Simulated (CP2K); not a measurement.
**CH4BeO (BeMe(OH)): GFN2-xTB**

Aim: the vertical ionisation energy of CH4BeO (BeMe(OH)) at GFN2-xTB, from 2 runs. 

The calculation is run with CP2K 2026.2.

2 further runs of the same task are left out: 2 set aside as unsound or not needed.

**1. The system as given**

The species is CH4BeO (7 atoms), meant as a singlet with charge 0. As SMILES, `[CH3][Be][OH]`. Geometry: a GFN2-xTB relaxation, a rough one for these elements and not checked as a minimum.

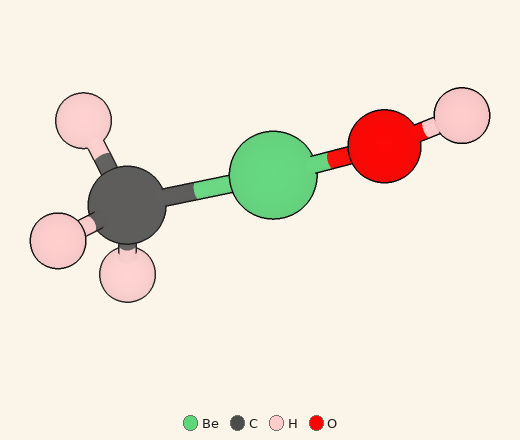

Viewed from a chosen angle; beryllium green, carbon dark grey, hydrogen pink, oxygen red.

**2. The energy at GFN2-xTB**

Contents of molecule.xyz:

```xyz
7

Be    -0.006280    -0.015230    -0.652640
C     -0.078510     0.117290     1.069890
H      0.901910     0.084180     1.539690
H     -0.636430    -0.696800     1.525740
H     -0.541080     1.024400     1.449840
O      0.080980    -0.219140    -2.007930
H      0.279410    -0.294690    -2.924590
```

Contents of job.inp:

```
&FORCE_EVAL
  METHOD QS
  &DFT
    &QS
      METHOD XTB
      EPS_DEFAULT 1.0E-10
      &XTB
        GFN_TYPE TBLITE
        &TBLITE
          METHOD GFN2
        &END TBLITE
        CHECK_ATOMIC_CHARGES F
      &END XTB
    &END QS
    &POISSON
      PERIODIC NONE
      POISSON_SOLVER ANALYTIC
    &END POISSON
    &SCF
      SCF_GUESS ATOMIC
      EPS_SCF 1.0E-07
      MAX_SCF 150
      ADDED_MOS 2
      &DIAGONALIZATION
        ALGORITHM STANDARD
      &END DIAGONALIZATION
      &MIXING
        METHOD DIRECT_P_MIXING
        ALPHA 0.4
      &END MIXING
      &SMEAR ON
        METHOD FERMI_DIRAC
        ELECTRONIC_TEMPERATURE [K] 300
      &END SMEAR
    &END SCF
    &PRINT
      &MOMENTS
        PERIODIC F
        REFERENCE COM
        MAX_MOMENT 1
      &END MOMENTS
      &MO ON
        ENERGIES T
        OCCUPATION_NUMBERS T
        NDIGITS 6
        &EACH
          QS_SCF 0
        &END EACH
        ADD_LAST NUMERIC
      &END MO
      &HIRSHFELD OFF
      &END HIRSHFELD
    &END PRINT
  &END DFT
  &SUBSYS
    &CELL
      ABC 13.5 13.7 16.5
      PERIODIC NONE
    &END CELL
    &TOPOLOGY
      COORD_FILE_NAME molecule.xyz
      COORD_FILE_FORMAT XYZ
      &CENTER_COORDINATES
      &END CENTER_COORDINATES
    &END TOPOLOGY
  &END SUBSYS
&END FORCE_EVAL

&GLOBAL
  PROJECT_NAME job
  RUN_TYPE ENERGY
  PRINT_LEVEL MEDIUM
&END GLOBAL
```

Started as:

```console
$ OMP_NUM_THREADS=1 cp2k.psmp -i job.inp -o job.out
```

What it wrote:

```text
CP2K| version string:                                       CP2K version 2026.2
[...]
 GLOBAL| Method name                                                        CP2K
[...]
 GLOBAL| Run type                                                         ENERGY
[...]
                             - Atoms:                                          7
[...]
                             - Spherical basis functions:                     16
[...]
 Number of electrons:                                                         16
[...]
  *** SCF run converged in    28 steps ***
[...]
  Fermi energy:                                                -0.14625031781611
[...]
 TB_DIPOLE| Moment [Debye]          0.22683069       0.05032792      -1.23167693
 TB_DIPOLE| Derivative [a.u.]       0.00000000       0.00000000       0.00000000
[...]
 ENERGY| Total FORCE_EVAL ( QS ) energy [hartree]             -8.946003676660951
[...]
```

Run time: 0.44 s. Hardware: 1 thread of Arm Neoverse N1, shared host; peak memory 0.14 GiB.

**3. The doublet cation at the same level**

molecule.xyz is that of step 2.

Contents of run.inp:

```
&global
  project_name run
  run_type ENERGY
  print_level MEDIUM
&end global

&force_eval
  method QS
  &dft
    charge 1
    multiplicity 2
    lsd T
    &qs
      method XTB
      eps_default 1.0E-10
      &xtb
        gfn_type TBLITE
        &tblite
          method GFN2
        &end tblite
        check_atomic_charges F
      &end xtb
    &end qs
    &poisson
      periodic NONE
      poisson_solver ANALYTIC
    &end poisson
    &scf
      scf_guess ATOMIC
      eps_scf 1.0E-07
      max_scf 150
      added_mos 4
      &diagonalization
        algorithm STANDARD
      &end diagonalization
      &mixing
        method DIRECT_P_MIXING
        alpha 0.4
      &end mixing
      &smear ON
        method FERMI_DIRAC
        electronic_temperature [K] 300
      &end smear
    &end scf
    &print
      &moments
        periodic F
        reference COM
        max_moment 1
      &end moments
      &mo ON
        energies T
        occupation_numbers T
        ndigits 6
        &each
          qs_scf 0
        &end each
        add_last NUMERIC
      &end mo
      &hirshfeld OFF
      &end hirshfeld
    &end print
  &end dft
  &subsys
    &cell
      abc [angstrom] 13.5 13.7 16.5
      periodic NONE
    &end cell
    &topology
      coord_file_name molecule.xyz
      coord_file_format XYZ
      &center_coordinates
      &end center_coordinates
    &end topology
  &end subsys
&end force_eval
```

Started as:

```console
$ OMP_NUM_THREADS=1 cp2k.psmp -i run.inp -o run.out
```

What it wrote:

```text
CP2K| version string:                                       CP2K version 2026.2
[...]
 GLOBAL| Method name                                                        CP2K
[...]
 GLOBAL| Run type                                                         ENERGY
[...]
                             - Atoms:                                          7
[...]
                             - Spherical basis functions:                     16
[...]
 Number of electrons:                                                          8
[...]
  *** SCF run converged in    56 steps ***
[...]
  Fermi energy:                                                -0.67561770878374
[...]
 TB_DIPOLE| Moment [Debye]          0.12784456       0.35447280       2.31779024
 TB_DIPOLE| Derivative [a.u.]       0.00000000       0.00000000       0.00000000
[...]
 ENERGY| Total FORCE_EVAL ( QS ) energy [hartree]             -8.431144722086346
[...]
```

Wall time 0.6 s (1 thread of Arm Neoverse N1, shared host); peak memory 0.14 GiB.

**4. Summary of results**

At GFN2-xTB:

```
                                                 quantity        value
                             singlet CH4BeO: total energy  -8.94600 Eh
singlet CH4BeO: dipole moment (from atomic charges alone)       1.25 D
                              singlet CH4BeO: HOMO energy    -10.08 eV
                              singlet CH4BeO: LUMO energy     -3.08 eV
                            singlet CH4BeO: HOMO–LUMO gap      7.00 eV
                             doublet cation: total energy  -8.43114 Eh
       doublet cation: HOMO energy (highest over α and β)    -18.78 eV
        doublet cation: LUMO energy (lowest over α and β)    -17.99 eV
       vertical ionisation energy (to the doublet cation)    14.010 eV
```

In words: Removing an electron at fixed nuclei costs 14.01 eV (323 kcal/mol). No empirical shift is applied, and without it xTB methods put this difference several eV too high. The dipole (singlet CH4BeO) comes from point charges on the atoms alone, without atomic dipoles, so it is partial.
